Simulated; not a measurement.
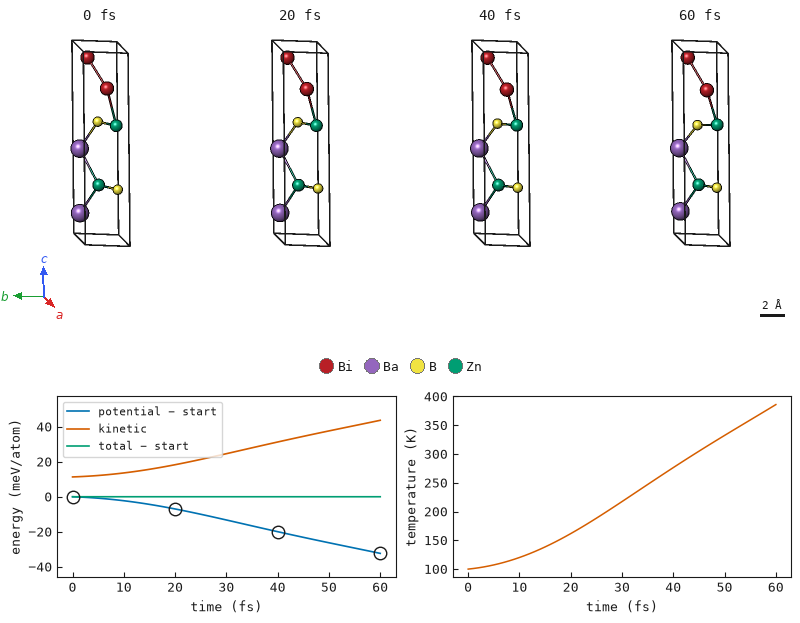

A Born-Oppenheimer molecular dynamics run of an interface cell of composition BaZnBiB (8 atoms in the cell), 60 fs long. Frames and the history of the run. Style: ball-and-stick. Shown: the reduced simulation cell, slightly off an axis. Bonds to atoms that aren't drawn are left out. Lengths and directions refer to the drawn axes.

Theory: DFT, PAW plane waves, PBE. Set-up: plane-wave cutoff 420 eV; k-point mesh 4 × 4 × 1; cold smearing 0.15 eV; constant energy (NVE); velocities drawn for 100 K; time step 1 fs.

Question: What do the frames and curves show?

Answer: Over the second half the temperature averages 304 K (spread ±50 K). It is well above the start because potential energy is released as heat. The potential energy is still drifting at the end, so the run hasn't reached equilibrium. The potential energy in the second half lies on average 23.0 meV per atom below the first frame. In the second half of the run the atoms are, in the root-mean-square, this far from where they began (common drift taken out): B 0.20 Å, Zn 0.10 Å, Bi 0.08 Å, Ba 0.08 Å. The run lasts only 60 fs, too short to tell vibration from diffusion.

Limits of the set-up: the k-point mesh is coarse for a cell with partly filled bands.

The run took of the order of 4 core-minutes on a shared host.
